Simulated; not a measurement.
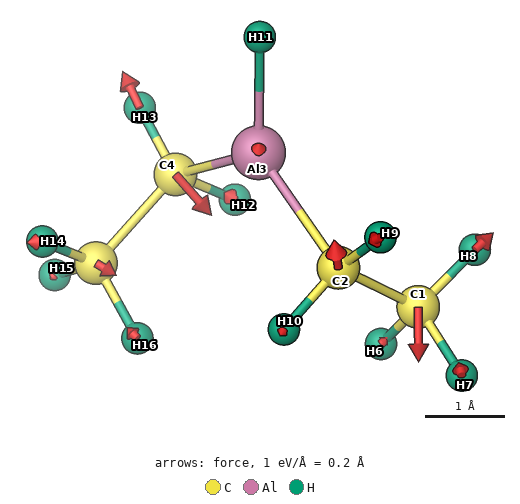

Starting geometry of C$_{4}$H$_{11}$Al (coarse preliminary run) with the computed forces as red arrows. Style: ball-and-stick. Shown at a tilt.

The start comes from a force field.

Computed with RKS PBE-D4/def2-SVP. Set-up: force threshold 0.03 eV/Å; at most 200 steps.

What follows when this structure is relaxed?

Answer. It isn't relaxed: the largest force vector, on C atoms, is 3.62 eV/Å. The final displacements have little in common with the starting forces (cosine between the two patterns −0.05). Over 28 geometry steps the energy falls by 12.4 kcal/mol. The largest force component goes from 3.1 to 0.024 eV/Å. The forces were under the threshold at step 11 (counted from 0), but the run went on from there. An H atom moves most after the best rigid fit: 1.73 Å. By element the largest moves are H 1.73 Å, C 0.84 Å, Al 0.24 Å. Near-neighbour distances that change, for instance: C–H 1.039 → 1.116 Å, C–C 1.481 → 1.537 Å, C–H 1.168 → 1.116 Å, C–H 1.060 → 1.110 Å. Among the angles between lasting bonds that change: C–C–Al 109.0° → 119.7°, Al–C–H 115.1° → 106.1°, Al–C–C 113.6° → 119.8°. Among other motions, groups turn about Al–C by about 55°, Al–C by about 55°.

A run of the calculation behind this (16 atoms in its input) took 44 s on 4 threads of Arm Neoverse V1. Command: `dft run in.yaml --threads 4 --pin off --events-out ev --progress --plain --max-ram 10444MiB`. The host was shared, and the program was a development build.
